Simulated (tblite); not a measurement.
# Geometry relaxation, with input and output: C₂H₁₀NPSi₂

- system: C₂H₁₀NPSi₂, SMILES C=C[Si@@H](N)P[SiH3]
- method: GFN2-xTB geometry optimisation, gas phase (tblite 0.8.0)

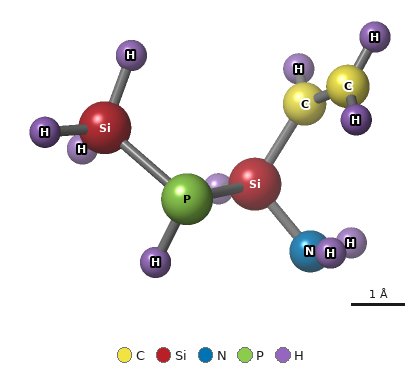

*The structure as given in the input (ball-and-stick view, seen at a tilt).*

### Input
```
{"job": {"xc": "GFN2-xTB", "basis": "xTB", "kind": "relax"}, "charge": 0, "multiplicity": 1}
C      2.353800     0.250000    -0.996900
C      1.330100    -0.617300    -0.902200
Si     0.038700    -0.659700     0.382300
N      0.792100    -0.733800     1.882300
P     -1.032800     1.245600     0.463600
Si    -2.349500     0.805000    -1.259400
H      3.067100     0.173900    -1.808500
H      2.490100     1.077800    -0.292000
H      1.252900    -1.419600    -1.625800
H     -0.846700    -1.837600     0.250000
H      1.494100    -1.475500     1.864300
H      1.295500     0.123800     2.045100
H     -1.948500     0.921700     1.494100
H     -3.344500     1.889600    -1.380300
H     -1.546200     0.743400    -2.500700
H     -3.053800    -0.478300    -1.025200
```

The first line tells a small driver script what to run in tblite; the rest is the geometry in Å.

Hardware: 1 CPU thread, shared host.

Command:
```bash
OMP_NUM_THREADS=1 python <driver script> task.json out
```

### Log
```
step      E/eV     max force
  0    -496.25365    2.249
  1    -496.37221    1.250
  2    -496.41675    0.631
  3    -496.45267    0.559
  4    -496.48909    0.415
  5    -496.51047    0.382
  6    -496.52703    0.390
  7    -496.54681    0.397
  8    -496.56771    0.337
  9    -496.58219    0.243
 10    -496.59025    0.182
 11    -496.59582    0.182
 12    -496.59989    0.187
 13    -496.60323    0.136
 14    -496.60605    0.139
 15    -496.60913    0.147
 16    -496.61293    0.192
 17    -496.61678    0.163
 18    -496.61981    0.169
 19    -496.62234    0.164
 20    -496.62531    0.200
 21    -496.62914    0.239
 22    -496.63293    0.176
 23    -496.63575    0.116
 24    -496.63798    0.119
 25    -496.64022    0.172
 26    -496.64246    0.159
 27    -496.64400    0.081
 28    -496.64482    0.071
 29    -496.64546    0.073
 30    -496.64621    0.089
 31    -496.64697    0.082
 32    -496.64749    0.055
 33    -496.64778    0.037
 34    -496.64800    0.043
 35    -496.64829    0.043
 36    -496.64863    0.046
 37    -496.64890    0.045
 38    -496.64908    0.035
 39    -496.64921    0.023
 40    -496.64935    0.027
 41    -496.64952    0.031
 42    -496.64970    0.034
 43    -496.64987    0.034
 44    -496.65002    0.028
 45    -496.65017    0.027
 46    -496.65033    0.029
 47    -496.65049    0.037
 48    -496.65064    0.039
 49    -496.65081    0.032
 50    -496.65096    0.031
 51    -496.65108    0.022
 52    -496.65115    0.022
 53    -496.65121    0.020
 54    -496.65130    0.024
 55    -496.65141    0.030
 56    -496.65154    0.030
 57    -496.65162    0.020
 58    -496.65167    0.014
 59    -496.65172    0.019
 60    -496.65180    0.028
 61    -496.65190    0.035
 62    -496.65202    0.032
 63    -496.65213    0.022
 64    -496.65223    0.027
 65    -496.65232    0.030
 66    -496.65243    0.029
 67    -496.65255    0.033
 68    -496.65269    0.039
 69    -496.65286    0.030
 70    -496.65303    0.030
 71    -496.65322    0.035
 72    -496.65335    0.022
 73    -496.65346    0.029
 74    -496.65357    0.032
 75    -496.65368    0.026
 76    -496.65373    0.018
 77    -496.65378    0.019
 78    -496.65384    0.020
 79    -496.65393    0.028
 80    -496.65402    0.028
 81    -496.65407    0.018
 82    -496.65410    0.015
 83    -496.65414    0.017
 84    -496.65419    0.022
 85    -496.65427    0.025
 86    -496.65435    0.023
 87    -496.65442    0.019
 88    -496.65448    0.019
 89    -496.65453    0.023
 90    -496.65461    0.030
 91    -496.65472    0.033
 92    -496.65488    0.036
 93    -496.65508    0.037
 94    -496.65529    0.036
 95    -496.65548    0.035
 96    -496.65565    0.032
 97    -496.65583    0.036
 98    -496.65603    0.041
 99    -496.65627    0.054
100    -496.65654    0.058
101    -496.65670    0.063
102    -496.65701    0.049
103    -496.65721    0.037
104    -496.65754    0.045
105    -496.65772    0.049
106    -496.65796    0.043
107    -496.65817    0.039
108    -496.65837    0.041
109    -496.65857    0.049
110    -496.65883    0.047
111    -496.65927    0.048
112    -496.65950    0.039
113    -496.65986    0.040
114    -496.66025    0.051
115    -496.66070    0.059
116    -496.66114    0.049
117    -496.66122    0.094
118    -496.66184    0.062
119    -496.66216    0.040
120    -496.66282    0.066
121    -496.66326    0.046
122    -496.66393    0.065
123    -496.66473    0.089
124    -496.66596    0.100
125    -496.66723    0.084
126    -496.66810    0.108
127    -496.66892    0.102
128    -496.66962    0.091
129    -496.67042    0.119
130    -496.67122    0.145
131    -496.67242    0.141
132    -496.67340    0.139
133    -496.67414    0.093
134    -496.67451    0.055
135    -496.67489    0.062
136    -496.67526    0.051
137    -496.67614    0.070
138    -496.67666    0.090
139    -496.67734    0.077
140    -496.67792    0.071
141    -496.67839    0.056
142    -496.67884    0.061
143    -496.67917    0.057
144    -496.67949    0.045
145    -496.67981    0.045
146    -496.68028    0.050
147    -496.68073    0.066
148    -496.68123    0.065
149    -496.68165    0.059
150    -496.68199    0.059
151    -496.68230    0.054
152    -496.68268    0.040
153    -496.68300    0.045
154    -496.68326    0.046
155    -496.68354    0.038
156    -496.68384    0.040
157    -496.68417    0.035
158    -496.68448    0.037
159    -496.68475    0.036
160    -496.68496    0.042
161    -496.68515    0.035
162    -496.68531    0.031
163    -496.68546    0.027
164    -496.68560    0.042
165    -496.68579    0.053
166    -496.68607    0.057
167    -496.68644    0.059
168    -496.68685    0.065
169    -496.68722    0.057
170    -496.68761    0.057
171    -496.68802    0.061
172    -496.68868    0.076
173    -496.68941    0.113
174    -496.69017    0.150
175    -496.69106    0.135
176    -496.69207    0.130
177    -496.69274    0.095
178    -496.69336    0.076
179    -496.69373    0.049
180    -496.69397    0.037
181    -496.69419    0.041
182    -496.69446    0.041
183    -496.69470    0.035
184    -496.69490    0.034
185    -496.69506    0.031
186    -496.69521    0.025
187    -496.69535    0.027
188    -496.69547    0.027
189    -496.69555    0.021
190    -496.69562    0.020
191    -496.69569    0.017
192    -496.69576    0.019
193    -496.69585    0.026
194    -496.69594    0.027
195    -496.69603    0.026
196    -496.69614    0.031
197    -496.69628    0.034
198    -496.69645    0.039
199    -496.69662    0.030
200    -496.69675    0.034
201    -496.69689    0.035
202    -496.69706    0.035
203    -496.69728    0.037
204    -496.69751    0.040
205    -496.69771    0.048
206    -496.69786    0.034
207    -496.69798    0.029
208    -496.69804    0.025
209    -496.69808    0.019
210    -496.69810    0.016
211    -496.69813    0.013
212    -496.69814    0.010
213    -496.69815    0.007
214    -496.69815    0.007
215    -496.69816    0.007
216    -496.69817    0.005
217    -496.69817    0.005
218    -496.69817    0.004
219    -496.69817    0.003
220    -496.69818    0.004
221    -496.69818    0.003
222    -496.69818    0.005
223    -496.69818    0.004
224    -496.69819    0.004
225    -496.69819    0.004
226    -496.69819    0.003
227    -496.69819    0.003
```

### Trajectory as extended XYZ (Å, eV, eV/Å), 12 frames, from step=0 to step=227
```
16
Properties=species:S:1:pos:R:3:forces:R:3 step=0 energy=-496.25365
C     2.3538    0.2500   -0.9969   -0.8470  -0.5060   0.1090
C     1.3301   -0.6173   -0.9022    1.6590   0.5870  -1.4000
Si    0.0387   -0.6597    0.3823   -1.8290  -0.4540  -0.3550
N     0.7921   -0.7338    1.8823    1.3650  -0.6370   1.3500
P    -1.0328    1.2456    0.4636   -0.6730   0.8030   0.3750
Si   -2.3495    0.8050   -1.2594   -0.4060   0.0010  -0.2310
H     3.0671    0.1739   -1.8085    0.0140   0.0810   0.2160
H     2.4901    1.0778   -0.2920   -0.1310  -0.4470  -0.3770
H     1.2529   -1.4196   -1.6258    0.2480   0.1180  -0.2370
H    -0.8467   -1.8376    0.2500    0.2180   0.0590   0.0090
H     1.4941   -1.4755    1.8643   -0.2370   0.1810   0.4780
H     1.2955    0.1238    2.0451    0.0500   0.1640   0.4700
H    -1.9485    0.9217    1.4941    0.4430   0.0290  -0.5580
H    -3.3445    1.8896   -1.3803    0.1610  -0.1810   0.0380
H    -1.5462    0.7434   -2.5007   -0.1290  -0.0280   0.2940
H    -3.0538   -0.4783   -1.0252    0.0930   0.2300  -0.1810
16
Properties=species:S:1:pos:R:3:forces:R:3 step=20 energy=-496.62531
C     2.3336    0.2271   -1.0905   -0.0600   0.0230   0.0350
C     1.3426   -0.6484   -1.0304   -0.0060   0.0220  -0.0550
Si    0.1050   -0.6569    0.4043    0.0340   0.0110   0.0120
N     0.8661   -0.7477    1.9505    0.0380  -0.0470   0.0800
P    -1.0230    1.2811    0.4114    0.0040   0.0190  -0.1990
Si   -2.4027    0.8272   -1.2861    0.0460   0.0210   0.0840
H     3.0988    0.2457   -1.8510   -0.0710  -0.0820  -0.1050
H     2.4141    1.0030   -0.3478    0.0620   0.0690   0.0860
H     1.2561   -1.4072   -1.7975    0.0480  -0.0100  -0.0040
H    -0.7392   -1.8542    0.3336   -0.0010  -0.0560  -0.0230
H     1.5034   -1.5135    2.1043   -0.0030   0.0210   0.0400
H     1.2387    0.0912    2.3673   -0.0570   0.0080  -0.0120
H    -1.8962    0.9117    1.4075   -0.0540  -0.0400   0.0580
H    -3.3875    1.9037   -1.3759    0.0100   0.0510   0.0100
H    -1.5786    0.7781   -2.4961   -0.0510  -0.0210   0.0320
H    -3.1388   -0.4318   -1.1128    0.0640   0.0110  -0.0400
16
Properties=species:S:1:pos:R:3:forces:R:3 step=41 energy=-496.64952
C     2.3269    0.2433   -1.1344   -0.0030  -0.0130   0.0040
C     1.3567   -0.6500   -1.0230   -0.0030  -0.0180   0.0110
Si    0.1475   -0.7083    0.4325   -0.0260   0.0110   0.0120
N     0.8356   -0.7647    2.0145    0.0010   0.0120  -0.0140
P    -0.9793    1.2355    0.3762   -0.0100  -0.0220   0.0080
Si   -2.3924    0.8389   -1.2962   -0.0020   0.0020   0.0070
H     3.0056    0.2718   -1.9734    0.0090  -0.0010  -0.0150
H     2.4853    0.9979   -0.3797   -0.0080   0.0150   0.0010
H     1.2393   -1.3859   -1.8084    0.0040  -0.0050  -0.0190
H    -0.6674   -1.9277    0.3268    0.0100   0.0100   0.0050
H     1.5093   -1.4819    2.2313   -0.0090   0.0240  -0.0090
H     1.0959    0.1030    2.4567   -0.0120  -0.0150   0.0050
H    -1.8677    0.9036    1.3795    0.0220  -0.0100  -0.0110
H    -3.3485    1.9469   -1.3137    0.0040  -0.0030  -0.0010
H    -1.6216    0.8069   -2.5392    0.0030   0.0040   0.0200
H    -3.1327   -0.4202   -1.1588    0.0190   0.0090  -0.0050
16
Properties=species:S:1:pos:R:3:forces:R:3 step=61 energy=-496.65190
C     2.3161    0.2337   -1.1552    0.0000   0.0100  -0.0050
C     1.3553   -0.6680   -1.0315    0.0060  -0.0020   0.0120
Si    0.1499   -0.7161    0.4272   -0.0320   0.0130   0.0000
N     0.8273   -0.7570    2.0120   -0.0040  -0.0040  -0.0070
P    -0.9769    1.2274    0.3986    0.0130  -0.0120   0.0070
Si   -2.3762    0.8521   -1.2862   -0.0100   0.0010  -0.0200
H     2.9951    0.2587   -1.9943    0.0050  -0.0070  -0.0140
H     2.4633    1.0031   -0.4134   -0.0020   0.0080   0.0100
H     1.2461   -1.4146   -1.8082   -0.0030  -0.0120   0.0030
H    -0.6668   -1.9341    0.3231    0.0000  -0.0020  -0.0030
H     1.5357   -1.4350    2.2386    0.0160  -0.0080  -0.0050
H     1.0124    0.1160    2.4789    0.0120   0.0120   0.0180
H    -1.8582    0.8656    1.3963   -0.0080   0.0020  -0.0070
H    -3.3468    1.9475   -1.2992    0.0080  -0.0060   0.0070
H    -1.5875    0.8503   -2.5182   -0.0010   0.0060   0.0070
H    -3.0963   -0.4205   -1.1778    0.0010   0.0000  -0.0040
16
Properties=species:S:1:pos:R:3:forces:R:3 step=82 energy=-496.65410
C     2.2871    0.2256   -1.1809   -0.0060   0.0010   0.0020
C     1.3499   -0.6930   -1.0101   -0.0080  -0.0030   0.0010
Si    0.1433   -0.7159    0.4487    0.0050  -0.0060  -0.0020
N     0.8532   -0.7656    2.0194   -0.0020   0.0010  -0.0060
P    -0.9944    1.2198    0.4291   -0.0070  -0.0020  -0.0030
Si   -2.3539    0.8752   -1.2955   -0.0040   0.0000  -0.0060
H     2.9689    0.2201   -2.0190   -0.0090   0.0020   0.0060
H     2.4116    1.0379   -0.4813   -0.0030   0.0010  -0.0020
H     1.2636   -1.4847   -1.7445    0.0030   0.0000   0.0010
H    -0.6825   -1.9288    0.3437   -0.0020  -0.0020   0.0010
H     1.6299   -1.3810    2.1955    0.0040  -0.0090   0.0110
H     0.9589    0.0929    2.5356    0.0080   0.0080  -0.0020
H    -1.9011    0.8325    1.3942    0.0070  -0.0010  -0.0020
H    -3.3549    1.9419   -1.2716    0.0000   0.0060   0.0010
H    -1.5450    0.9508   -2.5106    0.0100   0.0090  -0.0060
H    -3.0422   -0.4187   -1.2621    0.0040  -0.0070   0.0060
16
Properties=species:S:1:pos:R:3:forces:R:3 step=103 energy=-496.65721
C     2.1682    0.2273   -1.2217    0.0040   0.0090  -0.0030
C     1.3216   -0.7607   -0.9810   -0.0050   0.0010   0.0220
Si    0.1384   -0.7604    0.4976    0.0090  -0.0020  -0.0060
N     0.8943   -0.7641    2.0491   -0.0130   0.0090  -0.0180
P    -0.9876    1.1838    0.4605    0.0080  -0.0160   0.0240
Si   -2.2792    0.9250   -1.3294   -0.0080   0.0030   0.0230
H     2.8517    0.2340   -2.0581   -0.0100  -0.0190  -0.0030
H     2.2087    1.0921   -0.5773   -0.0010   0.0260  -0.0110
H     1.3089   -1.6124   -1.6494   -0.0010   0.0040  -0.0050
H    -0.6949   -1.9719    0.4385    0.0110   0.0140   0.0050
H     1.6875   -1.3606    2.2178   -0.0090  -0.0170   0.0050
H     1.0046    0.1120    2.5349   -0.0020  -0.0060  -0.0030
H    -1.9408    0.7752    1.3707    0.0090   0.0150  -0.0070
H    -3.3431    1.9235   -1.2282   -0.0060   0.0160  -0.0040
H    -1.4552    1.1689   -2.5111    0.0170  -0.0070   0.0000
H    -2.8906   -0.4026   -1.4221   -0.0040  -0.0310  -0.0190
16
Properties=species:S:1:pos:R:3:forces:R:3 step=123 energy=-496.66473
C     1.9769    0.2583   -1.3293   -0.0480  -0.0560  -0.0150
C     1.2928   -0.8064   -0.9407    0.0130   0.0140   0.0200
Si    0.1442   -0.8001    0.5648   -0.0520   0.0190   0.0200
N     0.9064   -0.7720    2.1124    0.0190   0.0460   0.0090
P    -0.9792    1.1445    0.5255    0.0820   0.0050  -0.0340
Si   -2.1533    0.9661   -1.3522    0.0050  -0.0330   0.0070
H     2.6533    0.2460   -2.1709   -0.0050   0.0240  -0.0150
H     1.8746    1.2039   -0.8168    0.0130  -0.0130  -0.0050
H     1.4087   -1.7345   -1.4880    0.0380   0.0260   0.0110
H    -0.6746   -2.0215    0.5522    0.0020   0.0210  -0.0140
H     1.6224   -1.4447    2.3358   -0.0180   0.0150  -0.0080
H     1.1282    0.1271    2.5142   -0.0010  -0.0700  -0.0020
H    -1.9771    0.7407    1.3820   -0.0420  -0.0430   0.0030
H    -3.2951    1.8646   -1.2017   -0.0340   0.0460  -0.0200
H    -1.2717    1.4113   -2.4312   -0.0180  -0.0160   0.0100
H    -2.6641   -0.3743   -1.6654    0.0440   0.0150   0.0320
16
Properties=species:S:1:pos:R:3:forces:R:3 step=144 energy=-496.67949
C     1.7742    0.2774   -1.4642   -0.0230  -0.0350   0.0040
C     1.3070   -0.8174   -0.8857    0.0070   0.0250   0.0180
Si    0.1602   -0.7874    0.6249   -0.0020  -0.0150  -0.0210
N     0.9058   -0.8058    2.1796   -0.0270  -0.0160  -0.0280
P    -0.9616    1.1544    0.5954   -0.0210   0.0030   0.0000
Si   -2.0209    1.0130   -1.3545    0.0160   0.0010   0.0220
H     2.4312    0.2564   -2.3213    0.0070   0.0150   0.0160
H     1.5037    1.2580   -1.0980   -0.0060  -0.0080  -0.0160
H     1.6032   -1.7820   -1.2819   -0.0050   0.0190   0.0240
H    -0.6917   -1.9837    0.5979   -0.0010  -0.0280  -0.0130
H     1.5158   -1.5657    2.4309    0.0310  -0.0050   0.0070
H     1.2383    0.0607    2.5711    0.0040   0.0120   0.0120
H    -2.0158    0.6784    1.3478    0.0380   0.0240  -0.0050
H    -3.2274    1.8304   -1.2382   -0.0240   0.0090  -0.0020
H    -1.1301    1.5702   -2.3690    0.0110  -0.0010  -0.0200
H    -2.3996   -0.3482   -1.7443   -0.0030  -0.0020   0.0050
16
Properties=species:S:1:pos:R:3:forces:R:3 step=165 energy=-496.68579
C     1.7178    0.2665   -1.5008    0.0170   0.0470  -0.0180
C     1.3382   -0.8219   -0.8536    0.0130  -0.0100   0.0120
Si    0.1563   -0.8001    0.6258   -0.0100  -0.0160   0.0020
N     0.8863   -0.8546    2.1878    0.0120   0.0040   0.0010
P    -0.9205    1.1679    0.5871    0.0080   0.0250  -0.0110
Si   -2.0015    1.0305   -1.3511    0.0000   0.0220   0.0230
H     2.4021    0.2539   -2.3357    0.0170  -0.0200  -0.0090
H     1.3485    1.2415   -1.2154   -0.0190  -0.0020   0.0130
H     1.7371   -1.7790   -1.1672   -0.0040  -0.0080   0.0100
H    -0.7022   -1.9930    0.5572   -0.0070   0.0100  -0.0060
H     1.5728   -1.5633    2.3907   -0.0170   0.0150   0.0070
H     1.1312    0.0131    2.6392    0.0000  -0.0210  -0.0090
H    -1.9745    0.7450    1.3664    0.0030  -0.0180   0.0040
H    -3.2153    1.8403   -1.2393    0.0020  -0.0120   0.0170
H    -1.1198    1.5983   -2.3682    0.0000  -0.0050  -0.0240
H    -2.3643   -0.3363   -1.7321   -0.0170  -0.0120  -0.0120
16
Properties=species:S:1:pos:R:3:forces:R:3 step=185 energy=-496.69506
C     1.8192    0.3139   -1.5101    0.0140   0.0030   0.0120
C     1.4724   -0.7682   -0.8337   -0.0010  -0.0110   0.0090
Si    0.1809   -0.7664    0.5513    0.0030  -0.0140  -0.0070
N     0.7625   -0.9169    2.1696    0.0130   0.0030  -0.0090
P    -0.8138    1.2418    0.4816    0.0060  -0.0100  -0.0030
Si   -2.1011    0.9749   -1.3113    0.0260   0.0110   0.0130
H     2.5643    0.3111   -2.2918   -0.0060   0.0020  -0.0040
H     1.3603    1.2697   -1.2963    0.0010  -0.0050  -0.0130
H     1.9538   -1.7099   -1.0703    0.0040   0.0090   0.0130
H    -0.7127   -1.9213    0.3639    0.0100   0.0090   0.0100
H     1.3687   -1.6856    2.4065   -0.0060  -0.0030  -0.0060
H     1.0501   -0.0857    2.6622   -0.0090   0.0050  -0.0140
H    -1.7819    0.9145    1.4050   -0.0210  -0.0040  -0.0070
H    -3.2247    1.9004   -1.1772   -0.0170   0.0100   0.0040
H    -1.2916    1.3237   -2.4776    0.0020   0.0000   0.0000
H    -2.6140   -0.3870   -1.4810   -0.0170  -0.0030   0.0020
16
Properties=species:S:1:pos:R:3:forces:R:3 step=206 energy=-496.69786
C     1.8460    0.3043   -1.5312   -0.0160  -0.0210  -0.0140
C     1.5412   -0.7585   -0.8053    0.0040  -0.0070  -0.0190
Si    0.1970   -0.7760    0.5259   -0.0230   0.0240   0.0050
N     0.7351   -0.9299    2.1580   -0.0080   0.0190   0.0090
P    -0.8061    1.2304    0.4635    0.0030  -0.0170   0.0070
Si   -2.1425    0.9940   -1.2947   -0.0180  -0.0150   0.0110
H     2.6241    0.3041   -2.2799    0.0040   0.0120  -0.0040
H     1.3106    1.2357   -1.4046    0.0150  -0.0120   0.0140
H     2.0965   -1.6762   -0.9628    0.0010   0.0220   0.0110
H    -0.6831   -1.9350    0.3079    0.0040   0.0040  -0.0010
H     1.3276   -1.7021    2.4146    0.0120  -0.0080   0.0030
H     1.0093   -0.0978    2.6570   -0.0030  -0.0140  -0.0070
H    -1.7647    0.9013    1.3968    0.0030  -0.0010   0.0060
H    -3.2203    1.9724   -1.1427    0.0090  -0.0010  -0.0060
H    -1.3485    1.2855   -2.4862    0.0040   0.0020  -0.0150
H    -2.7298   -0.3435   -1.4256    0.0070   0.0150  -0.0010
16
Properties=species:S:1:pos:R:3:forces:R:3 step=227 energy=-496.69819
C     1.8421    0.2992   -1.5416    0.0000   0.0000   0.0000
C     1.5505   -0.7551   -0.7985   -0.0010  -0.0020   0.0000
Si    0.1981   -0.7732    0.5252    0.0010  -0.0020   0.0000
N     0.7297   -0.9367    2.1590    0.0010  -0.0010   0.0000
P    -0.8072    1.2302    0.4667   -0.0010   0.0010   0.0010
Si   -2.1442    0.9972   -1.2921    0.0020   0.0000   0.0000
H     2.6243    0.3015   -2.2860    0.0000   0.0010   0.0000
H     1.2943    1.2246   -1.4280   -0.0010   0.0010   0.0000
H     2.1228   -1.6651   -0.9348    0.0000   0.0010   0.0000
H    -0.6801   -1.9313    0.2959    0.0000   0.0000   0.0020
H     1.3346   -1.7023    2.4081    0.0000  -0.0020  -0.0010
H     0.9924   -0.1065    2.6665   -0.0010   0.0030   0.0010
H    -1.7630    0.8973    1.4017    0.0010   0.0000   0.0000
H    -3.2137    1.9848   -1.1444    0.0010   0.0000  -0.0020
H    -1.3495    1.2805   -2.4861    0.0000   0.0000   0.0000
H    -2.7388   -0.3361   -1.4209   -0.0020   0.0000   0.0010
```

### Key numbers

```csv
quantity,value
outcome,converged
total energy,−496.6982 eV
wall time,2.9 s
peak memory,0.18 GiB
```

Hardware: one thread of Arm Neoverse N1. The machine was shared with other jobs.
